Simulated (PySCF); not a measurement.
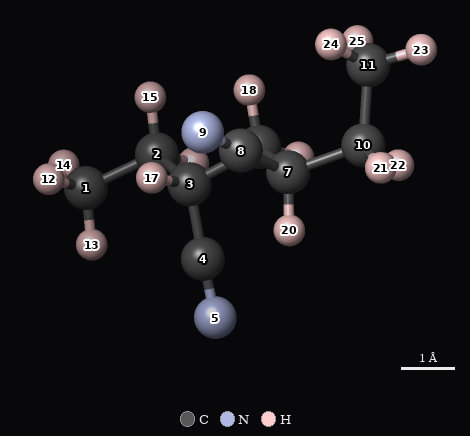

**Figure 1.** The input geometry (ball-and-stick view, seen at a tilt; atoms are numbered from 1 in the order of the input).

C$_{9}$H$_{14}$N$_{2}$: NMR shielding calculation

- system: C$_{9}$H$_{14}$N$_{2}$
- method: GIAO LDA/6-31G* NMR shielding, non-relativistic, gas phase (PySCF 2.14.0)

The geometry comes from this level: GFN2-xTB. Figures and captions count atoms from 1; the log counts them from 0 in places.

### The program's output
```
coarse grid: 20584 points
cycle   1  E = -456.5757116403  dE =  1.008e+00  |g| = 8.139e-01  |ddm| = 4.851e+00
cycle   2  E = -456.1378867509  dE =  4.378e-01  |g| = 1.585e+00  |ddm| = 2.477e+00
cycle   3  E = -456.6682835192  dE = -5.304e-01  |g| = 5.993e-01  |ddm| = 1.768e+00
cycle   4  E = -456.7504900518  dE = -8.221e-02  |g| = 7.592e-02  |ddm| = 5.335e-01
cycle   5  E = -456.7518115900  dE = -1.322e-03  |g| = 2.198e-02  |ddm| = 1.080e-01
cycle   6  E = -456.7519365798  dE = -1.250e-04  |g| = 5.745e-03  |ddm| = 3.658e-02
cycle   7  E = -456.7519434270  dE = -6.847e-06  |g| = 2.582e-03  |ddm| = 7.936e-03
final grid: 292184 points
cycle   8  E = -456.6605573598  dE = -6.161e-05  |g| = 1.033e-02  |ddm| = 4.783e-02
cycle   9  E = -456.6604285050  dE =  1.289e-04  |g| = 2.613e-02  |ddm| = 3.003e-02
cycle  10  E = -456.6605746807  dE = -1.462e-04  |g| = 6.152e-03  |ddm| = 2.313e-02
cycle  11  E = -456.6605834899  dE = -8.809e-06  |g| = 4.799e-04  |ddm| = 5.460e-03
cycle  12  E = -456.6605835438  dE = -5.386e-08  |g| = 1.882e-04  |ddm| = 8.236e-04
cycle  13  E = -456.6605835482  dE = -4.386e-09  |g| = 1.316e-04  |ddm| = 2.660e-04
cycle  14  E = -456.6605835520  dE = -3.837e-09  |g| = 2.346e-05  |ddm| = 1.128e-04
cycle  15  E = -456.6605835522  dE = -1.296e-10  |g| = 5.107e-06  |ddm| = 2.608e-05
```

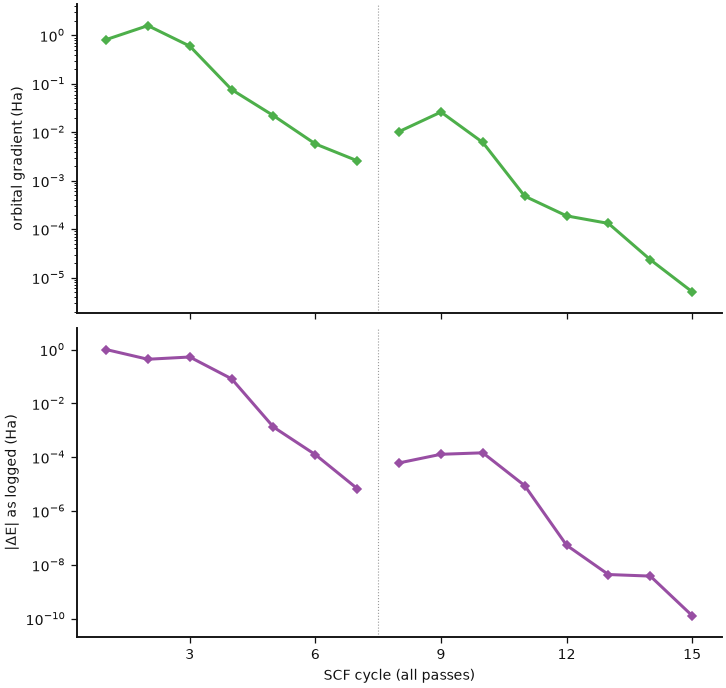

**Figure 2.** Convergence of the self-consistent field: orbital gradient and size of the energy change against the SCF cycle. The dotted line marks the change from a coarse to the final integration grid. The first 7 cycles use a coarse grid, the final grid takes over at cycle 8, and the field converges after 15 cycles in all.

```
converged SCF energy = -456.6605835522

GIAO shielding tensors (ppm)
atom      isotropic    diamagn.    paramagn.     s11        s22        s33       span
  0 C      180.443     245.207     -64.764    168.911    176.856    195.561     26.650
  1 C      163.328     245.688     -82.360    148.693    161.412    179.879     31.186
  2 C      159.991     250.585     -90.594    143.995    158.379    177.601     33.606
  3 C       83.216     259.573    -176.357    -20.115    -17.708    287.471    307.587
  4 N        4.335     346.993    -342.657   -150.158   -133.782    296.947    447.105
  5 C      153.333     251.814     -98.481    136.575    153.152    170.272     33.698
  6 C      163.042     250.512     -87.470    150.005    165.464    173.657     23.652
  7 C       83.871     259.257    -175.386    -22.286    -13.747    287.647    309.933
  8 N        4.392     347.255    -342.863   -149.133   -135.784    298.093    447.226
  9 C      165.708     240.927     -75.219    156.337    161.276    179.512     23.175
 10 C      184.706     248.219     -63.513    176.715    183.174    194.229     17.514
 11 H       30.888      28.215       2.673     26.664     29.361     36.639      9.976
 12 H       30.207      27.180       3.027     25.477     29.979     35.165      9.688
 13 H       30.677      26.959       3.718     25.974     28.039     38.019     12.046
 14 H       30.100      31.188      -1.088     24.579     30.940     34.781     10.202
 15 H       30.007      30.841      -0.834     25.253     30.487     34.281      9.027
 16 H       28.911      33.096      -4.185     25.132     29.524     32.078      6.945
 17 H       29.703      34.884      -5.180     24.189     31.343     33.579      9.389
 18 H       30.201      34.248      -4.047     25.362     31.694     33.546      8.184
 19 H       28.456      31.692      -3.236     24.513     28.101     32.755      8.242
 20 H       29.749      27.342       2.408     24.624     28.713     35.909     11.285
 21 H       30.141      29.304       0.837     25.632     29.317     35.474      9.842
 22 H       30.812      27.760       3.053     26.163     28.054     38.219     12.056
 23 H       30.423      29.202       1.222     25.790     30.020     35.460      9.670
 24 H       30.902      30.527       0.375     25.731     31.025     35.949     10.219
```

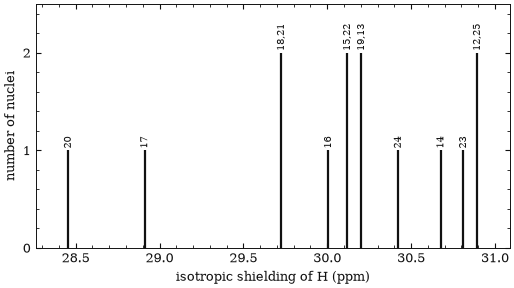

**Figure 3.** Isotropic shieldings of the hydrogen nuclei in this fixed geometry, labelled by atom number; shielding grows to the right, so chemical shift grows to the left. The least shielded is H20 (28.5 ppm), the most shielded H25 (30.9 ppm).

This output came from the following input.

### Input file
```
{"job": {"xc": "LDA", "basis": "6-31G*", "grid": 3, "kind": "nmr", "pop": false}, "charge": 0, "multiplicity": 1}
C      3.626011     0.495108    -0.461967
C      2.303268     0.648850     0.278523
C      1.181953    -0.171219    -0.379968
C      1.513293    -1.576756    -0.328223
N      1.755447    -2.691817    -0.254852
C     -0.171569     0.051864     0.314979
C     -1.314542    -0.669344    -0.418543
C     -1.506240    -0.060450    -1.714869
N     -1.645218     0.441664    -2.732621
C     -2.637521    -0.659180     0.368593
C     -3.179647     0.742091     0.625879
H      3.527202     0.823952    -1.494640
H      3.946645    -0.544593    -0.461437
H      4.397621     1.093417     0.016192
H      2.005203     1.699792     0.284125
H      2.421779     0.326244     1.315893
H      1.097567     0.117813    -1.435951
H     -0.371327     1.124715     0.347115
H     -0.120081    -0.320105     1.341426
H     -1.021388    -1.714943    -0.585746
H     -3.376690    -1.229830    -0.198558
H     -2.475709    -1.174003     1.318328
H     -4.158762     0.678187     1.094415
H     -3.282526     1.289394    -0.308936
H     -2.525702     1.303293     1.289057
```

The first line tells a small driver script what to run in PySCF; the rest is the geometry in Å.

Launched with:
```bash
OMP_NUM_THREADS=1 python <driver script> task.json out
```

### Summary

```tsv
quantity	value
outcome	converged
total energy	−456.660584 hartree
HOMO	−7.78 eV
LUMO	−0.41 eV
dipole moment	4.08 D
isotropic shielding, C	83.2 to 184.7 ppm
isotropic shielding, N	4.3 to 4.4 ppm
isotropic shielding, H	28.5 to 30.9 ppm
hardware	1 CPU thread, shared host
wall time	41 s
peak memory	1 GiB
```

Hardware used: one thread of Arm Neoverse V2. The machine was shared with other jobs.
